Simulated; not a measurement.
**Al4H: what a guessed cell relaxes into**

Where does this trial cell of Al4H go when cell and atoms are let free?

Program: an electronic-structure code. Level of theory: DFT PBE, scalar-relativistic, plane waves, PAW. These are calculated values, not measurements.

**1. The system as given**

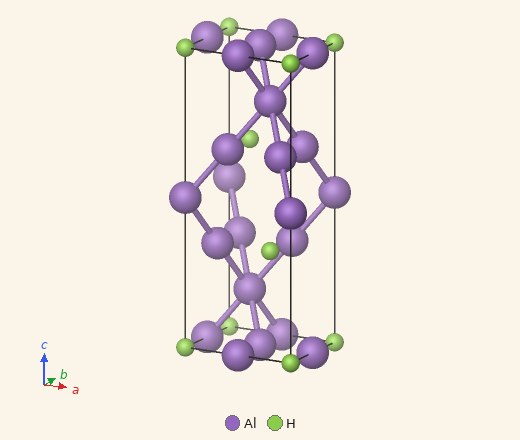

Start, viewed slightly off an axis; aluminium purple, hydrogen green. Atoms on the faces are drawn again on the opposite ones. The cell drawn here is the conventional one.

Structure file:

```
Al H
1.0
     2.51152    1.45003    3.30253
    -2.51152    1.45003    3.30253
     0.00000   -2.90005    3.30253
Al H
4 1
Direct
  0.50000 0.50000 0.00000
  0.00000 0.50000 0.50000
  0.50000 0.00000 0.50000
  0.50000 0.50000 0.50000
  0.00000 0.00000 0.00000
```

The cell is invented: random cell by space group and Wyckoff sites (R-3m, No. 166). Its size is a rough estimate.

**2. A first look at the guess**

Input file input.yaml:

```yaml
crystal:
  lattice:
    - [2.5115196, 1.45002652, 3.3025334]
    - [-2.5115196, 1.45002652, 3.3025334]
    - [0.0, -2.90005304, 3.3025334]
  atoms:
    - { symbol: Al, position: [0.5, 0.5, 0.0] }
    - { symbol: Al, position: [0.0, 0.5, 0.5] }
    - { symbol: Al, position: [0.5, 0.0, 0.5] }
    - { symbol: Al, position: [0.5, 0.5, 0.5] }
    - { symbol: H, position: [0.0, 0.0, 0.0] }
basis:
  ecutwfc: 420
kpoints:
  mp_grid: { grid: [6, 6, 6] }
hamiltonian:
  xc: pbe
scf:
  occupations: { method: gaussian, width: 0.1 }
  lower_state_search: "off"
output:
  forces: true
  stress: true
  eigenvalues: true
```

Command:

```bash
> dft run input.yaml --threads 1 --pin off --max-ram 2048MiB --backend cpu --events-out ev --progress --plain --runs-dir out
```

Log (excerpt; [...] marks lines left out):

```text
Warning: RAYON_NUM_THREADS=1 ignored (pool sized by the plan → 1); use --threads N
[...]
Pseudopotentials: kind: paw
Pseudopotential: Al, paw, valence charge 3, recommended cutoff 420 eV (normal), Al.paw
Pseudopotential: H, paw, valence charge 1, recommended cutoff 420 eV (normal), H.paw
Functional definition: PBE
[...]
Crystal: 5 atoms, lattice volume = 72.162 Å³
Basis set: ecut = 420 eV, 1433 PW (Γ), exchange–correlation on 60×60×60 points (8 copies of the dense FFT grid, shifted against one another)
Bands: 12, of which v1, the nominal top of the filled ones, is band 7 counted from 1 (6 counted from 0)
Symmetry: 12 space group operations
Space group: R-3m (ITA 166), of the structure as read, at distance tolerance 4.2e-5 Å
k-points: 32 of 216
[...]
SCF iter   1: F=—  HF=-2158.269622 eV  |F-HF|=—  |Δ(HF+E_count)|=         —  Δρ=2.65e-3  dr2=1.11e-2  ethr=1.77e-3  ⟨swp⟩=7.0  Hψ=2939  notcnv=0
[...]
SCF iter   6: F=-2158.267637 eV  HF=-2158.267637 eV  |F-HF|=2.04e-9  |Δ(HF+E_count)|=   3.84e-7  Δρ=3.30e-6  dr2=1.06e-8  ethr=7.69e-10  ⟨swp⟩=8.0  Hψ=1965  notcnv=0
[...]
SCF converged after 6 iterations
Free energy (F): -2158.267637 eV
[...]
E sigma→0 (E₀):  -2158.264294 eV
Entropy (-TS):   -0.006686 eV (-1.337 meV/atom)
Fermi energy:    6.703722 eV
[...]
--- Forces (eV/Å), atoms counted from 1 ---
  atom   1  Al    -0.00000000     0.00000000     0.00000000
  atom   2  Al     0.00000000     0.00000000     0.00000000
  atom   3  Al     0.00000000     0.00000000    -0.00000000
  atom   4  Al     0.00000000     0.00000000     0.00000000
  atom   5  H     -0.00000000     0.00000000    -0.00000000
[...]
--- Stress (GPa, compression-positive) ---
       32.281404       0.000000      -0.000000
        0.000000      32.281404       0.000000
       -0.000000       0.000000      57.828774
  P = ⅓ Tr σ = 40.7972 GPa (407.972 kbar)
--- Band table (eV; the first three rows and the last of 32) ---
  k-point 0: bands = ["-4.7405", "1.7528", "3.9405", "4.1926", "4.1926", "5.4605", "5.4605", "7.3484", "8.1332", "8.7337", "8.7337", "9.9284"]
[...]
```

Wall time 1.2 s (1 thread of Intel Xeon Platinum 8559C (Emerald Rapids), shared host); peak memory 0.44 GiB.

From the probe: pressure 40.8 GPa, largest force 0.00 eV/Å, gap on this mesh none (metal). A guess like this is first relaxed loosely on the coarse mesh.

**3. Rough relaxation on the coarse mesh**

input.yaml, as its differences from that of step 2:

```diff
@@ -24 +24,6 @@
   eigenvalues: true
+relax:
+  adjacent_minimum: "off"
+  f_tol: 0.04
+  max_steps: 70
+  cell: { stress_tol: 0.4 }
```

Command:

```bash
> dft run input.yaml --threads 1 --pin off --max-ram 2048MiB --backend cpu --events-out ev --progress --plain --runs-dir out
```

Log:

```text
Warning: RAYON_NUM_THREADS=1 ignored (pool sized by the plan → 1); use --threads N
Engine: dft, x86_64-unknown-linux-gnu
[... 4 set-up lines as earlier in the session ...]
  parameter kappa = 0.804
  parameter beta = 0.06672455060314922
  exchange = pbe_x(kappa = kappa, mu = beta*pi^2/3)
  correlation = pbe_c(beta = beta)
Crystal: 5 atoms, lattice volume = 72.162 Å³
Basis set: ecut = 420 eV, 1433 PW (Γ), exchange–correlation on 60×60×60 points (8 copies of the dense FFT grid, shifted against one another)
Bands: 12, of which v1, the nominal top of the filled ones, is band 7 counted from 1 (6 counted from 0)
[... 2 set-up lines as earlier in the session ...]
k-points: 32 of 216
Non-local potential: Al, projectors of the file, l = 0: 2, l = 1: 2, l = 2: 1
Non-local potential: H, projectors of the file, l = 0: 2, l = 1: 1
PAW form: soft (Blöchl's): semilocal exchange-correlation on the pseudo side does not see the compensation charge
PAW one-centre angular grid: Al, 110 points (default); XC on 64 Gauss nodes
PAW one-centre angular grid: H, 110 points (default); XC on 64 Gauss nodes
Initial density: superposition of atomic densities (neutral atoms: chi_scale 0, normalization atom), corrected by the library's trained network
Initial wavefunctions: pseudopotential atomic-orbital guess
Functional: x = pbe(κ = 0.804, μ = 0.2195149727645171), c = pbe(β = 0.06672455060314922)
SCF iter   1: F=—  HF=-2158.269622 eV  |F-HF|=—  |Δ(HF+E_count)|=         —  Δρ=2.65e-3  dr2=1.11e-2  ethr=1.77e-3  ⟨swp⟩=7.0  Hψ=2939  notcnv=0
preconditioner: auto → none  [insulator: Δε(μ)=0.140 eV  Ē_g=7.552 eV  σ=0.100 eV  W_gap=0.53  n_scr=14 (ndim 8)  ℏωp=15.8 eV  f_vac=0.000  D(μ)=1.26/eV (n_scr^D=6)  ε∞_Penn≈5.4]
SCF iter   2: F=—  HF=-2158.267626 eV  |F-HF|=—  |Δ(HF+E_count)|=   2.00e-3  Δρ=1.40e-3  dr2=1.54e-3  ethr=8.52e-5  ⟨swp⟩=2.6  Hψ=796  notcnv=0
SCF iter   3: F=—  HF=-2158.267435 eV  |F-HF|=—  |Δ(HF+E_count)|=   1.91e-4  Δρ=5.11e-4  dr2=1.42e-4  ethr=1.18e-5  ⟨swp⟩=2.5  Hψ=507  notcnv=0
SCF iter   4: F=—  HF=-2158.267510 eV  |F-HF|=—  |Δ(HF+E_count)|=   7.53e-5  Δρ=1.48e-4  dr2=1.14e-5  ethr=1.10e-6  ⟨swp⟩=2.0  Hψ=572  notcnv=0
SCF iter   5: F=—  HF=-2158.267636 eV  |F-HF|=—  |Δ(HF+E_count)|=   1.27e-4  Δρ=2.68e-5  dr2=3.41e-7  ethr=8.74e-8  ⟨swp⟩=2.0  Hψ=572  notcnv=0
SCF iter   6: F=-2158.267637 eV  HF=-2158.267637 eV  |F-HF|=2.03e-9  |Δ(HF+E_count)|=   3.84e-7  Δρ=3.30e-6  dr2=1.06e-8  ethr=7.69e-10  ⟨swp⟩=8.0  Hψ=1965  notcnv=0
SCF 1 converged in 6 iterations: F = -2158.267637 eV  dr2 = 1.06e-8
relax step   1: F+E_penalty+E_count = -2158.26763682 eV  Δ(F+E_penalty+E_count) = +0.000e0 eV  max|allowed force component| = 6.666e-30 eV/Å  Δτ_max = 0.0000 Å  P = +40.797 GPa  Ω = 72.162 Å³  (6 SCF iters, dr2 threshold 1.00e-7 eV, accepted)
Crystal: 5 atoms, lattice volume = 79.674 Å³
Basis set: ecut = 420 eV, 1601 PW (Γ), exchange–correlation on 60×60×60 points (8 copies of the dense FFT grid, shifted against one another)
Initial density: handed on by an earlier stage of this run
Initial wavefunctions: those handed on with the density
iter 1 solved again at ethr=6.88e-4 eV; its pass at ethr=3.10e-3 eV (dr2=8.95e-2 eV) is discarded
SCF iter   1: F=—  HF=-2159.992931 eV  |F-HF|=—  |Δ(HF+E_count)|=         —  Δρ=7.12e-3  dr2=8.77e-2  ethr=6.88e-4  ⟨swp⟩=1.0  Hψ=3158  notcnv=0
preconditioner: auto → Kerker (q_TF=auto, 2.017 Å⁻¹)  [metal: Δε(μ)=0.085 eV  Ē_g=7.162 eV  σ=0.100 eV  W_gap=0.39  n_scr=14 (ndim 8)  ℏωp=15.0 eV  f_vac=0.000  D(μ)=1.47/eV (n_scr^D=8)]
SCF iter   2: F=—  HF=-2159.965958 eV  |F-HF|=—  |Δ(HF+E_count)|=   2.70e-2  Δρ=4.04e-3  dr2=2.71e-2  ethr=6.75e-4  ⟨swp⟩=1.0  Hψ=384  notcnv=0
SCF iter   3: F=—  HF=-2159.956548 eV  |F-HF|=—  |Δ(HF+E_count)|=   9.41e-3  Δρ=7.18e-4  dr2=8.22e-4  ethr=2.09e-4  ⟨swp⟩=2.4  Hψ=598  notcnv=0
SCF iter   4: F=—  HF=-2159.956633 eV  |F-HF|=—  |Δ(HF+E_count)|=   8.40e-5  Δρ=2.37e-4  dr2=8.98e-5  ethr=6.32e-6  ⟨swp⟩=2.0  Hψ=577  notcnv=0
SCF iter   5: F=—  HF=-2159.956871 eV  |F-HF|=—  |Δ(HF+E_count)|=   2.39e-4  Δρ=5.31e-5  dr2=3.24e-6  ethr=6.91e-7  ⟨swp⟩=2.7  Hψ=604  notcnv=0
SCF iter   6: F=-2159.956873 eV  HF=-2159.956873 eV  |F-HF|=1.93e-8  |Δ(HF+E_count)|=   1.51e-6  Δρ=7.89e-6  dr2=4.82e-8  ethr=3.85e-9  ⟨swp⟩=6.7  Hψ=2138  notcnv=0
SCF 2 converged in 6 iterations: F = -2159.956873 eV  dr2 = 4.82e-8
relax step   2: F+E_penalty+E_count = -2159.95687270 eV  Δ(F+E_penalty+E_count) = -1.689e0 eV  max|allowed force component| = 4.487e-31 eV/Å  Δτ_max = 0.0000 Å  P = +25.372 GPa  Ω = 79.674 Å³  energy of the carried Pulay correction = -3.587e-3 eV  (6 SCF iters, dr2 threshold 5.00e-7 eV, accepted)
Crystal: 5 atoms, lattice volume = 86.718 Å³
Basis set: ecut = 420 eV, 1693 PW (Γ), exchange–correlation on 60×60×60 points (8 copies of the dense FFT grid, shifted against one another)
iter 1 solved again at ethr=4.75e-4 eV; its pass at ethr=3.10e-3 eV (dr2=6.18e-2 eV) is discarded
SCF iter   1: F=—  HF=-2161.010334 eV  |F-HF|=—  |Δ(HF+E_count)|=         —  Δρ=5.45e-3  dr2=6.10e-2  ethr=4.75e-4  ⟨swp⟩=1.0  Hψ=3119  notcnv=0
preconditioner: auto → Kerker (q_TF=auto, 1.989 Å⁻¹)  [metal: Δε(μ)=0.027 eV  Ē_g=6.868 eV  σ=0.100 eV  W_gap=0.15  n_scr=14 (ndim 8)  ℏωp=14.4 eV  f_vac=0.000  D(μ)=1.66/eV (n_scr^D=14)]
SCF iter   2: F=—  HF=-2160.992269 eV  |F-HF|=—  |Δ(HF+E_count)|=   1.81e-2  Δρ=3.10e-3  dr2=1.92e-2  ethr=4.69e-4  ⟨swp⟩=1.0  Hψ=384  notcnv=0
SCF iter   3: F=—  HF=-2160.985713 eV  |F-HF|=—  |Δ(HF+E_count)|=   6.56e-3  Δρ=5.46e-4  dr2=5.98e-4  ethr=1.48e-4  ⟨swp⟩=2.4  Hψ=594  notcnv=0
SCF iter   4: F=—  HF=-2160.985779 eV  |F-HF|=—  |Δ(HF+E_count)|=   6.64e-5  Δρ=2.06e-4  dr2=7.68e-5  ethr=4.60e-6  ⟨swp⟩=2.0  Hψ=577  notcnv=0
SCF iter   5: F=—  HF=-2160.986017 eV  |F-HF|=—  |Δ(HF+E_count)|=   2.37e-4  Δρ=4.92e-5  dr2=3.48e-6  ethr=5.91e-7  ⟨swp⟩=2.6  Hψ=592  notcnv=0
SCF iter   6: F=-2160.986019 eV  HF=-2160.986019 eV  |F-HF|=4.34e-8  |Δ(HF+E_count)|=   2.17e-6  Δρ=8.34e-6  dr2=6.30e-8  ethr=3.85e-9  ⟨swp⟩=6.9  Hψ=2130  notcnv=0
SCF 3 converged in 6 iterations: F = -2160.986019 eV  dr2 = 6.30e-8
relax step   3: F+E_penalty+E_count = -2160.98601876 eV  Δ(F+E_penalty+E_count) = -1.029e0 eV  max|allowed force component| = 1.118e-30 eV/Å  Δτ_max = 0.0000 Å  P = +15.298 GPa  Ω = 86.718 Å³  energy of the carried Pulay correction = -6.656e-3 eV  (6 SCF iters, dr2 threshold 5.00e-7 eV, accepted)
[... from here on, the SCF cycles and remarks between the steps are left out ...]
relax step   4: F+E_penalty+E_count = -2161.60521576 eV  Δ(F+E_penalty+E_count) = -6.192e-1 eV  max|allowed force component| = 2.254e-30 eV/Å  Δτ_max = 0.0000 Å  P = +8.408 GPa  Ω = 93.374 Å³  energy of the carried Pulay correction = -9.333e-3 eV  (6 SCF iters, dr2 threshold 5.00e-7 eV, accepted)
relax step   5: F+E_penalty+E_count = -2161.93787112 eV  Δ(F+E_penalty+E_count) = -3.327e-1 eV  max|allowed force component| = 1.545e-30 eV/Å  Δτ_max = 0.0000 Å  P = +4.059 GPa  Ω = 98.913 Å³  energy of the carried Pulay correction = -1.143e-2 eV  (6 SCF iters, dr2 threshold 5.00e-7 eV, accepted)
relax step   6: F+E_penalty+E_count = -2162.11156128 eV  Δ(F+E_penalty+E_count) = -1.737e-1 eV  max|allowed force component| = 7.806e-31 eV/Å  Δτ_max = 0.0000 Å  P = +1.507 GPa  Ω = 103.000 Å³  energy of the carried Pulay correction = -1.292e-2 eV  (6 SCF iters, dr2 threshold 5.00e-7 eV, accepted)
relax step   7: F+E_penalty+E_count = -2162.19885816 eV  Δ(F+E_penalty+E_count) = -8.730e-2 eV  max|allowed force component| = 8.638e-30 eV/Å  Δτ_max = 0.0000 Å  P = +0.840 GPa  Ω = 104.006 Å³  energy of the carried Pulay correction = -1.336e-2 eV  (6 SCF iters, dr2 threshold 5.00e-7 eV, accepted)
relax step   8: F+E_penalty+E_count = -2162.20926479 eV  Δ(F+E_penalty+E_count) = -1.041e-2 eV  max|allowed force component| = 4.865e-31 eV/Å  Δτ_max = 0.0000 Å  P = +0.336 GPa  Ω = 105.089 Å³  energy of the carried Pulay correction = -1.376e-2 eV  (5 SCF iters, dr2 threshold 5.00e-7 eV, accepted)
relax step   9: F+E_penalty+E_count = -2162.33996525 eV  Δ(F+E_penalty+E_count) = -1.307e-1 eV  max|allowed force component| = 3.813e-31 eV/Å  Δτ_max = 0.0000 Å  P = +1.012 GPa  Ω = 105.089 Å³  stress off target by 1.81e0 GPa  SCF on the basis re-selected at this cell (its energy is not comparable with the rows above)  (6 SCF iters)
relax step  10: F+E_penalty+E_count = -2162.35206033 eV  Δ(F+E_penalty+E_count) = -1.210e-2 eV  max|allowed force component| = 2.840e-30 eV/Å  Δτ_max = 0.0000 Å  P = +0.045 GPa  Ω = 107.526 Å³  energy of the carried Pulay correction = -8.140e-4 eV  (6 SCF iters, dr2 threshold 5.00e-7 eV, accepted)
Basis set: ecut = 420 eV, 2103 PW (Γ), exchange–correlation on 80×80×80 points (8 copies of the dense FFT grid, shifted against one another)
iter 1 solved again at ethr=3.46e-7 eV; its pass at ethr=3.10e-3 eV (dr2=4.50e-5 eV) is discarded
SCF iter   1: F=—  HF=-2162.352929 eV  |F-HF|=—  |Δ(HF+E_count)|=         —  Δρ=4.89e-5  dr2=1.37e-7  ethr=3.46e-7  ⟨swp⟩=3.0  Hψ=3884  notcnv=0
preconditioner: auto → Kerker (q_TF=auto, 1.919 Å⁻¹)  [metal: Δε(μ)=0.024 eV  Ē_g=6.198 eV  σ=0.100 eV  W_gap=0.13  n_scr=14 (ndim 8)  ℏωp=12.9 eV  f_vac=0.000  D(μ)=2.10/eV (n_scr^D=14)]
SCF iter   2: F=—  HF=-2162.352940 eV  |F-HF|=—  |Δ(HF+E_count)|=   1.01e-5  Δρ=2.51e-5  dr2=4.07e-8  ethr=1.05e-9  ⟨swp⟩=2.0  Hψ=596  notcnv=0
SCF iter   3: F=-2162.352954 eV  HF=-2162.352954 eV  |F-HF|=4.51e-9  |Δ(HF+E_count)|=   1.40e-5  Δρ=8.47e-7  dr2=1.62e-9  ethr=2.46e-11  ⟨swp⟩=4.8  Hψ=2140  notcnv=0
SCF 11 converged in 3 iterations: F = -2162.352954 eV  dr2 = 1.62e-9
relax step  11: F+E_penalty+E_count = -2162.35295353 eV  Δ(F+E_penalty+E_count) = -8.932e-4 eV  max|allowed force component| = 3.773e-30 eV/Å  Δτ_max = 0.0000 Å  P = +0.048 GPa  Ω = 107.526 Å³  stress off target by 1.30e-1 GPa  SCF on the basis re-selected at this cell (its energy is not comparable with the rows above)  (3 SCF iters)
basis re-selected at this cell: Δ(F+E_penalty+E_count) = -8.932e-4 eV, ΔP = +0.003 GPa vs the last step (what re-selecting the basis moved, of the pressure what is left beyond the Pulay correction that the steps carried, after the strain that the cell walked since its last selection, with what the two solves' SCF thresholds leave and, on support functions, any second-order correction that the steps lacked; it is no measure of the basis error at this ecutwfc). The dense FFT grid was sized anew with the basis: this SCF ran on 40×40×40 points, the steps before it on 36×36×36, so part of this shift can come from that change (see relax.cell in the input reference). This SCF's stress stands 1.30e-1 GPa from its target on what of the cell is left free (relax.cell.stress_tol is 4.00e-1 GPa) and its largest allowed force component is 3.77e-30 eV/Å (relax.f_tol is 4.00e-2 eV/Å): within both
SCF converged after 3 iterations
Free energy (F): -2162.352954 eV
Harris-Foulkes:  -2162.352954 eV  (|F-HF|=4.51e-9)
Internal energy: -2162.342436 eV  (E = F + TS)
E sigma→0 (E₀):  -2162.347695 eV
Entropy (-TS):   -0.010518 eV (-2.104 meV/atom)
Fermi energy:    3.304718 eV
--- Per-component energies (eV) ---
  E_band       = -5.864123
  E_kinetic    = 94.691195
  E_local      = -54.488116  (includes V_loc(G=0)·N_el)
  E_nonlocal   = 44.974802
  E_hartree    = 21.905295
  E_xc         = -161.983281
  E_vxc        = -119.432051  (∫ρ·V_xc dr)
  E_paw        = -1870.021758  (= ΣΔE_a)
  E_vpaw       = -15.419905  (= ΣTr[D̂ρ^β])
  E_aug_tail   = -0.000921  (compensation charges beyond the density's cutoff)
  E_ewald      = -237.419652
  E_smearing   = -0.010518  (= −TS)
  E_closure    = -0.000000  (closes the sum)
  Σ components = -2162.352954   (vs F -2162.352954, Δ=0.00e0)
--- Forces (eV/Å), atoms counted from 1 ---
  atom   1  Al    -0.00000000     0.00000000     0.00000000
  atom   2  Al    -0.00000000     0.00000000     0.00000000
  atom   3  Al     0.00000000    -0.00000000     0.00000000
  atom   4  Al     0.00000000    -0.00000000     0.00000000
  atom   5  H     -0.00000000     0.00000000     0.00000000
  max |Σ_I F_I| component: 7.43e-30 eV/Å
--- Stress (GPa, compression-positive) ---
        0.007324       0.000000      -0.000000
        0.000000       0.007324       0.000000
       -0.000000       0.000000       0.129742
  P = ⅓ Tr σ = 0.0481 GPa (0.481 kbar)
--- Band table (eV; the first three rows and the last of 32) ---
  k-point 0: bands = ["-5.8815", "-0.6619", "0.7946", "2.0920", "2.0973", "2.0973", "2.2465", "2.2465", "2.6777", "4.6381", "4.6381", "6.2305"]
  k-point 1: bands = ["-5.6970", "-1.2717", "0.2273", "1.2799", "1.4769", "2.5474", "2.6895", "2.9217", "3.7573", "4.5985", "5.0554", "6.8088"]
  k-point 2: bands = ["-5.1812", "-2.5315", "-0.2839", "0.9958", "1.0531", "2.1242", "3.0586", "3.8693", "4.9840", "5.3874", "6.5853", "6.9208"]
  k-point 31: bands = ["-5.0671", "-2.8912", "0.4467", "1.1776", "1.1776", "1.4432", "2.6277", "2.6277", "6.1162", "6.6240", "6.6240", "7.5128"]
--- Relaxed structure (9 steps of the walk, 9 accepted, 2 SCFs on fresh bases) ---
  F+E_penalty+E_count = -2162.35295353 eV   max|allowed force component| = 3.773e-30 eV/Å   (the final SCF, on the basis selected at the relaxed cell)
  cell:  # Å, volume = 107.5263 Å³
    - [2.643284567818745, 1.526101056774936, 4.442590814179232]
    - [-2.643284567818745, 1.526101056774936, 4.442590814179232]
    - [1.391618988721411e-32, -3.0522021135498716, 4.442590814179232]
  atoms:
    - { symbol: Al, position: [0.4999999999999999, 0.4999999999999999, 0.0] }
    - { symbol: Al, position: [-5.551115123125783e-17, 0.49999999999999994, 0.4999999999999999] }
    - { symbol: Al, position: [0.49999999999999994, -5.551115123125783e-17, 0.4999999999999999] }
    - { symbol: Al, position: [0.5, 0.5, 0.49999999999999994] }
    - { symbol: H, position: [2.9007990453746863e-35, -6.684682302673513e-35, 1.0411738967527028e-35] }
```

Run time: 16 s. Hardware: 1 thread of Intel Xeon Platinum 8559C (Emerald Rapids), shared host; peak memory 0.5 GiB.

The steps of the relaxation:

| step | E - E(step 1) (eV/cell) | largest force component (eV/Å) | pressure (GPa) | volume (Å³) |
| --- | --- | --- | --- | --- |
| 1 | 0.0000 | 0.0000 | 40.80 | 72.16 |
| 2 | -1.6892 | 0.0000 | 25.37 | 79.67 |
| 3 | -2.7184 | 0.0000 | 15.30 | 86.72 |
| 4 | -3.3376 | 0.0000 | 8.41 | 93.37 |
| 5 | -3.6702 | 0.0000 | 4.06 | 98.91 |
| 6 | -3.8439 | 0.0000 | 1.51 | 103.00 |
| 7 | -3.9312 | 0.0000 | 0.84 | 104.01 |
| 8 | -3.9416 | 0.0000 | 0.34 | 105.09 |
| 9 | -4.0723 | 0.0000 | 1.01 | 105.09 |
| 10 | -4.0844 | 0.0000 | 0.05 | 107.53 |
| 11 | -4.0853 | 0.0000 | 0.05 | 107.53 |

Step 1 is the start. Steps 9, 11 each repeat the geometry before them on a plane-wave basis chosen anew, so the energy can jump there without any move.

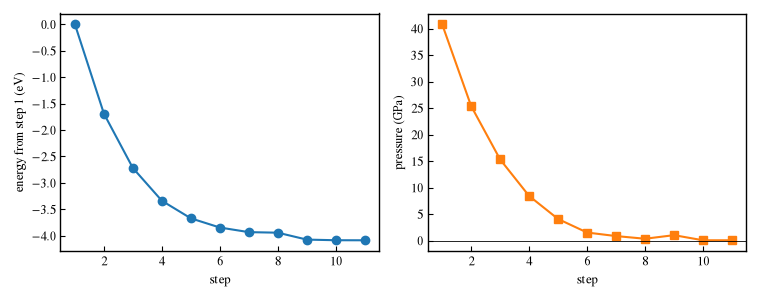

Energy and pressure along the relaxation.

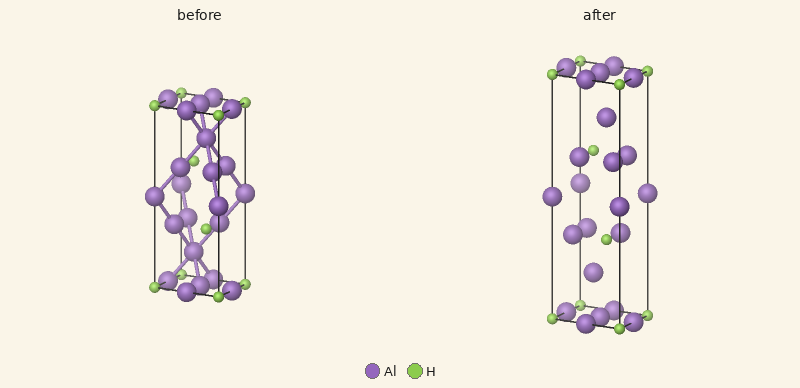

The structure before (left) and after (right) the relaxation, drawn at the same scale.

Lengths and angles in the start's conventional setting:

|  | before | after | change |
| --- | --- | --- | --- |
| a (Å) | 5.023 | 5.287 | +5.2 % |
| b (Å) | 5.023 | 5.287 | +5.2 % |
| c (Å) | 9.908 | 13.328 | +34.5 % |
| volume (Å³/atom) | 14.43 | 21.51 | +49.0 % |
| shortest distance (Å) | 2.198 | 2.643 | +20.3 % |
| space group (0.01 Å) | R-3m | R-3m | same |

Forces and stress were held to the start's 12 operations: a distortion of lower symmetry was not tested.

[end of part 1 of 2]
